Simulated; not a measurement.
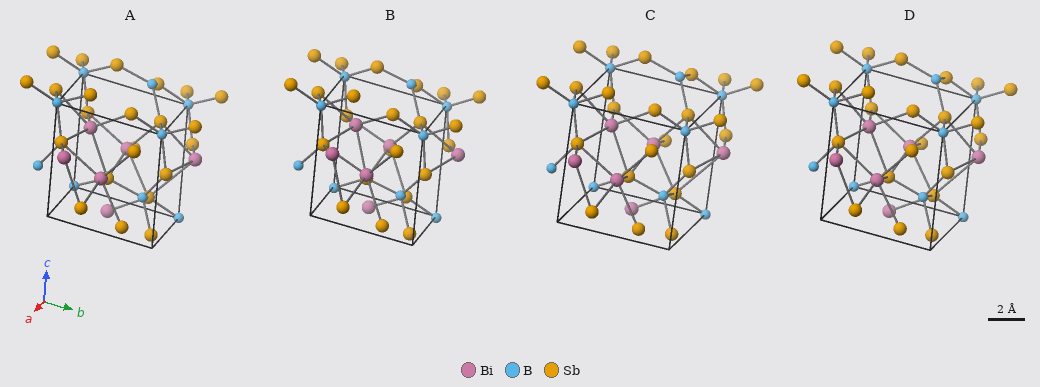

4 geometries from one relaxation of crystalline BiBSb₂ (built on the GaCuS2-122 type type), in shuffled order. Style: ball-and-stick. Shown: the cell of the calculation, reduced to other axes, slightly off an axis. Lengths and directions refer to the drawn axes.

Case: shaken.

Method: DFT, PBEsol, plane waves, PAW. Settings: plane-wave cutoff 420 eV; k-point mesh 4 × 4 × 4; occupations fermi dirac; smearing width 0.05 eV; no spin polarisation; cell and atoms relaxed; force threshold 0.01 eV/Å; at most 120 steps.

> Order the frames from highest to lowest energy.

B, A, D, C. They are steps 0, 3, 7, 16, at +65.8 meV per atom, +37.7 meV per atom, +6.8 meV per atom relative to the last. After 13 accepted moves (16 points after the start) the energy has fallen by 65.8 meV per atom. The largest force component goes from 0.89 to 0.003 eV/Å. Pressure: 0.63 GPa at the start and 0.00 GPa at the end. The line search rejected the trial step at point 6 of the run. The SCF was repeated twice at an unchanged geometry on a basis and grid sized afresh for the cell, which shifted the energy by 1.9 meV per atom at most. The largest move relative to the cell is that of a Bi atom, 0.35 Å along [0 −1 −1]. By element the largest moves are Bi 0.35 Å, Sb 0.23 Å, B 0.06 Å. Cell: a 6.344 → 6.409 Å (+1.0 %), b 6.397 → 6.986 Å (+9.2 %), c 6.472 → 6.985 Å (+7.9 %), α 96.7° → 91.5°, β 116.5° → 122.1°, γ 115.0° → 122.1°. Volume +2.8 %. Near-neighbour distances that change, for instance: Bi–Sb 3.863 → 3.615 Å, Bi–Sb 3.792 → 3.616 Å, B–Sb 2.180 → 2.295 Å, Bi–Sb 3.113 → 3.014 Å. Bond angles that change, for instance: Sb–Bi–Sb 139.9° → 109.3°, Sb–Bi–Sb 137.4° → 109.3°, Bi–Sb–B 127.7° → 102.5°. The space group (tolerance 0.01 Å) goes from P1 (No. 1) to Fdd2 (No. 43).

Time and hardware: the PBEsol relaxation behind this (8 atoms in its input) took 3.2 min on 4 threads of Arm Neoverse V1, with a peak memory of 0.82 GiB. The command was `dft run input.yaml --threads 4 --pin off --max-ram 4608MiB --backend cpu --events-out ev --progress --plain --runs-dir out`. The host was shared with other jobs. The program was a development build.
